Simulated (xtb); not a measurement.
## Run report: CH3BS, calculation of the molecule and its ions

The run: calculation of the molecule and its ions of CH3BS, SMILES B1CS1. Method and program: GFN2-xTB (xtb 6.7.1 later snapshot).

The geometry was optimised with GFN2-xTB.

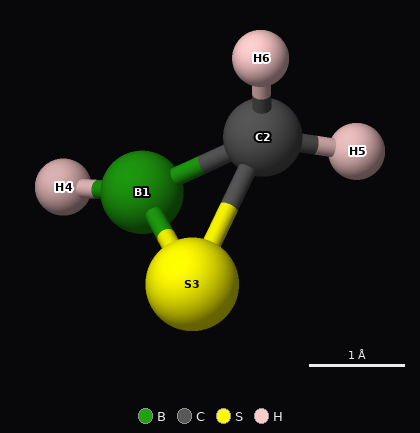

*The structure (ball-and-stick view, seen at a tilt; atoms are numbered from 1 in the order of the input).*

Bond lengths as drawn: B–C 1.54 Å, B–H 1.15 Å, B–S 1.72 Å, C–H 1.08 Å and C–S 1.85 Å.

The input (struc.xyz):
```
6
start
B     -0.50341    -0.71722    -0.24112
C      0.20561     0.60861     0.07688
S      0.96215    -0.98877     0.62600
H     -1.38581    -1.28637    -0.71409
H      0.81002     1.13797    -0.65002
H     -0.08856     1.24578     0.90236
```

File detailed.inp:
```
$chrg 0
$spin 0
$end
```

Hardware: 1 thread of Arm Neoverse V1, 24 GiB of memory available, shared host.

Launch command:
```bash
xtb struc.xyz --acc 30 --input detailed.inp --gfn 2 --vipea | tee struc.out
```

Log:
```
* xtb version 6.7.1
   ID    Z sym.   atoms
    1    5 B      1
    2    6 C      2
    3   16 S      3
    4    1 H      4-6

           -------------------------------------------------
          |                Calculation Setup                |
           -------------------------------------------------

          program call               : xtb struc.xyz --acc 30 --input detailed.inp --gfn 2 --vipea
          coordinate file            : struc.xyz
          omp threads                :                     1

           -------------------------------------------------
          |                 G F N 2 - x T B                 |
           -------------------------------------------------

      * Hamiltonian:
        H0-scaling (s, p, d)           1.850000    2.230000    2.230000
        zeta-weighting                 0.500000
      * Dispersion:
        s8                             2.700000
        a1                             0.520000
        a2                             5.000000
        s9                             5.000000
      * Repulsion:
        kExp                           1.500000    1.000000
        rExp                           1.000000
      * Coulomb:
        alpha                          2.000000
        third order                    shell-resolved
        anisotropic                    true
        a3                             3.000000
        a5                             4.000000
        cn-shift                       1.200000
        cn-exp                         4.000000
        max-rad                        5.000000

          ...................................................
          :                      SETUP                      :
          :.................................................:
          :  # basis functions                  21          :
          :  # atomic orbitals                  20          :
          :  # shells                           10          :
          :  # electrons                        16          :
          :  max. iterations                   250          :
          :  Hamiltonian                  GFN2-xTB          :
          :  restarted?                      false          :
          :  GBSA solvation                  false          :
          :  PC potential                    false          :
          :  electronic temp.          300.0000000     K    :
          :  accuracy                   30.0000000          :
          :  -> integral cutoff          0.2000000E+02      :
          :  -> integral neglect         0.3000000E-06      :
          :  -> SCF convergence          0.3000000E-04 Eh   :
          :  -> wf. convergence          0.3000000E-02 e    :
          :  Broyden damping             0.4000000          :
          :  net charge                          0          :
          :  unpaired electrons                  0          :
          ...................................................

 iter      E             dE          RMSdq      gap      omega  full diag
   1     -8.0094510 -0.800945E+01  0.982E+00    5.37       0.0  T
   2     -8.0524871 -0.430361E-01  0.813E+00    2.67       1.0  T
   3     -8.1713546 -0.118868E+00  0.486E+00    4.48       1.0  T
   4     -8.2116457 -0.402911E-01  0.151E+00    3.67       1.0  T
   5     -8.1845256  0.271201E-01  0.206E+00    4.37       1.0  T
   6     -8.2151321 -0.306065E-01  0.445E-01    3.85       1.0  T
   7     -8.2157013 -0.569211E-03  0.209E-01    3.79       1.0  T
   8     -8.2158255 -0.124260E-03  0.461E-02    3.75       1.0  T
   9     -8.2158271 -0.159105E-05  0.153E-02    3.75       2.7  T
  10     -8.2158276 -0.435835E-06  0.428E-03    3.75       9.5  T

   *** convergence criteria satisfied after 10 iterations ***

         #    Occupation            Energy/Eh            Energy/eV
      -------------------------------------------------------------
         1        2.0000           -0.7088435             -19.2886
         2        2.0000           -0.5937289             -16.1562
         3        2.0000           -0.5202103             -14.1556
         4        2.0000           -0.5023103             -13.6686
         5        2.0000           -0.4876209             -13.2688
         6        2.0000           -0.4289680             -11.6728
         7        2.0000           -0.4147755             -11.2866
         8        2.0000           -0.3885560             -10.5731 (HOMO)
         9                         -0.2507835              -6.8242 (LUMO)
        10                         -0.2024851              -5.5099
        11                         -0.0789566              -2.1485
        12                          0.0065700               0.1788
        13                          0.0069338               0.1887
       ...                                ...                  ...
        20                          0.8417680              22.9057
      -------------------------------------------------------------
                  HL-Gap            0.1377725 Eh            3.7490 eV
             Fermi-level           -0.3196697 Eh           -8.6987 eV

 SCC (total)                   0 d,  0 h,  0 min,  0.002 sec
 SCC setup                      ...        0 min,  0.000 sec (  2.269%)
 Dispersion                     ...        0 min,  0.000 sec (  1.110%)
 classical contributions        ...        0 min,  0.000 sec (  0.227%)
 integral evaluation            ...        0 min,  0.000 sec ( 13.405%)
 iterations                     ...        0 min,  0.001 sec ( 56.053%)
 molecular gradient             ...        0 min,  0.001 sec ( 22.272%)
 printout                       ...        0 min,  0.000 sec (  4.152%)

         :::::::::::::::::::::::::::::::::::::::::::::::::::::
         ::                     SUMMARY                     ::
         :::::::::::::::::::::::::::::::::::::::::::::::::::::
         :: total energy              -8.128564639184 Eh    ::
         :: gradient norm              0.000108487717 Eh/a0 ::
         :: HOMO-LUMO gap              3.748980567110 eV    ::
         ::.................................................::
         :: SCC energy                -8.215827339909 Eh    ::
         :: -> isotropic ES            0.024542858285 Eh    ::
         :: -> anisotropic ES          0.000321573166 Eh    ::
         :: -> anisotropic XC          0.004305015316 Eh    ::
         :: -> dispersion             -0.002413215236 Eh    ::
         :: repulsion energy           0.087262700724 Eh    ::
         :: add. restraining           0.000000000000 Eh    ::
         :: total charge              -0.000000000000 e     ::
         :::::::::::::::::::::::::::::::::::::::::::::::::::::

           -------------------------------------------------
          |        vertical delta SCC IP calculation        |
           -------------------------------------------------

 iter      E             dE          RMSdq      gap      omega  full diag
   1     -7.6810656 -0.768107E+01  0.569E+00    3.75       0.0  T
   2     -7.6957557 -0.146902E-01  0.288E+00    3.70       1.0  T
   3     -7.6948360  0.919727E-03  0.114E+00    4.16       1.0  T
   4     -7.6974568 -0.262075E-02  0.753E-01    3.80       1.0  T
   5     -7.6987016 -0.124485E-02  0.323E-01    3.89       1.0  T
   6     -7.6987474 -0.458047E-04  0.155E-01    3.92       1.0  T
   7     -7.6987612 -0.137799E-04  0.498E-02    3.90       1.0  T
   8     -7.6987639 -0.268586E-05  0.133E-02    3.90       3.1  T
   9     -7.6987641 -0.245844E-06  0.317E-03    3.90      12.9  T
     SCC iter.                  ...        0 min,  0.001 sec
     gradient                   ...        0 min,  0.000 sec
------------------------------------------------------------------------
empirical IP shift (eV):    4.8455
delta SCC IP (eV):    9.2245
------------------------------------------------------------------------
           -------------------------------------------------
          |        vertical delta SCC EA calculation        |
           -------------------------------------------------

 iter      E             dE          RMSdq      gap      omega  full diag
   1     -8.1816577 -0.818166E+01  0.914E+00    1.61       0.0  T
   2     -8.0843154  0.973423E-01  0.699E+00    0.77       1.0  T
   3     -8.2426230 -0.158308E+00  0.559E+00    1.49       1.0  T
   4     -8.3055275 -0.629045E-01  0.371E+00    0.55       1.0  T
   5     -8.3059599 -0.432396E-03  0.251E+00    0.48       1.0  T
   6     -8.3046921  0.126782E-02  0.249E+00    0.00       1.0  T
   7     -8.3175622 -0.128701E-01  0.110E+00    0.14       1.0  T
   8     -8.3186281 -0.106588E-02  0.620E-01    0.12       1.0  T
   9     -8.3188517 -0.223594E-03  0.495E-01    0.11       1.0  T
  10     -8.3194245 -0.572828E-03  0.100E-01    0.09       1.0  T
  11     -8.3194421 -0.176266E-04  0.423E-02    0.09       1.0  T
  12     -8.3194462 -0.404043E-05  0.431E-03    0.08       9.5  T
  13     -8.3194462 -0.984677E-08  0.336E-03    0.08      12.1  T
     SCC iter.                  ...        0 min,  0.001 sec
     gradient                   ...        0 min,  0.000 sec
------------------------------------------------------------------------
empirical EA shift (eV):    4.8455
delta SCC EA (eV):   -2.0259
------------------------------------------------------------------------
           -------------------------------------------------
          |                Property Printout                |
           -------------------------------------------------

    * Orbital Energies and Occupations

         #    Occupation            Energy/Eh            Energy/eV
      -------------------------------------------------------------
         1        2.0000           -0.4536047             -12.3432
         2        2.0000           -0.3583701              -9.7517
         3        2.0000           -0.2736493              -7.4464
         4        2.0000           -0.2697026              -7.3390
         5        2.0000           -0.2358952              -6.4190
         6        2.0000           -0.1771532              -4.8206
         7        2.0000           -0.1475012              -4.0137
         8        2.0000           -0.1346671              -3.6645
         9        0.8347            0.0376526               1.0246 (HOMO)
        10        0.1653            0.0407288               1.1083 (LUMO)
        11                          0.1691155               4.6019
        12                          0.2366849               6.4405
        13                          0.2373510               6.4586
        14                          0.2847916               7.7496
        15                          0.2912783               7.9261
        16                          0.4308770              11.7248
        17                          0.4759064              12.9501
        18                          0.5110639              13.9068
        19                          0.6122608              16.6605
        20                          1.1141993              30.3189
      -------------------------------------------------------------
                  HL-Gap            0.0030762 Eh            0.0837 eV
             Fermi-level           -0.0046583 Eh           -0.1268 eV

     #   Z          covCN         q      C6AA      α(0)
     1   5          2.749     0.148    19.113     7.317
     2   6          3.719    -0.064    21.848     6.676
     3  16          1.868    -0.679   172.699    22.119
     4   1          0.944    -0.232    13.507     5.745
     5   1          0.925    -0.087     5.120     3.538
     6   1          0.925    -0.087     5.116     3.537

 Mol. C6AA /au·bohr⁶  :        920.362773
 Mol. C8AA /au·bohr⁸  :      29910.627126
 Mol. α(0) /au        :         48.933203

Wiberg/Mayer (AO) data.
largest (>0.10) Wiberg bond orders for each atom

 ---------------------------------------------------------------------------
     #   Z sym  total        # sym  WBO       # sym  WBO       # sym  WBO
 ---------------------------------------------------------------------------
     1   5      2.863 --     3      0.986     2      0.932     4      0.927
     2   6      3.741 --     6      0.969     5      0.968     1      0.932
                             3      0.863
     3  16      1.875 --     1      0.986     2      0.863
     4   1      0.945 --     1      0.927
     5   1      0.987 --     2      0.968
     6   1      0.987 --     2      0.969
 ---------------------------------------------------------------------------

Topologies differ in total number of bonds
Writing topology from bond orders to xtbtopo.mol

molecular dipole:
                 x           y           z       tot (Debye)
 q only:       -0.911       1.167      -0.608
   full:       -1.112       1.657      -0.760       5.427
molecular quadrupole (traceless):
                xx          xy          yy          xz          yz          zz
 q only:       -0.834       1.113      -1.614      -3.044       1.054       2.448
  q+dip:       -1.786       4.402      -1.451      -5.020       3.095       3.237
   full:       -1.895       3.711      -1.082      -4.790       2.641       2.978

           -------------------------------------------------
          | TOTAL ENERGY               -8.232183249863 Eh   |
          | GRADIENT NORM               0.083358363657 Eh/α |
          | HOMO-LUMO GAP               0.083707858752 eV   |
           -------------------------------------------------

------------------------------------------------------------------------
------------------------------------------------------------------------
 total:
 *  cpu-time:     0 d,  0 h,  0 min,  0.013 sec
 * ratio c/w:     1.000 speedup
 SCF:
 *  cpu-time:     0 d,  0 h,  0 min,  0.006 sec
 * ratio c/w:     1.000 speedup
```

Standard error:
```
normal termination of xtb
```

Summary:

```tsv
quantity	value
outcome	converged
electrons treated	16
total energy	−8.128565 hartree
dispersion energy	−0.002413 hartree
basis functions	21
peak memory	0.072 GiB
```

Notes:

Settings noted for this run: method = gfn2-xtb; task = vipea; x = {"accuracy": 30}; geo = {"prev": "A"}. These settings are looser than, or depart from, a standard set-up, so the numbers are not reference values for this system.
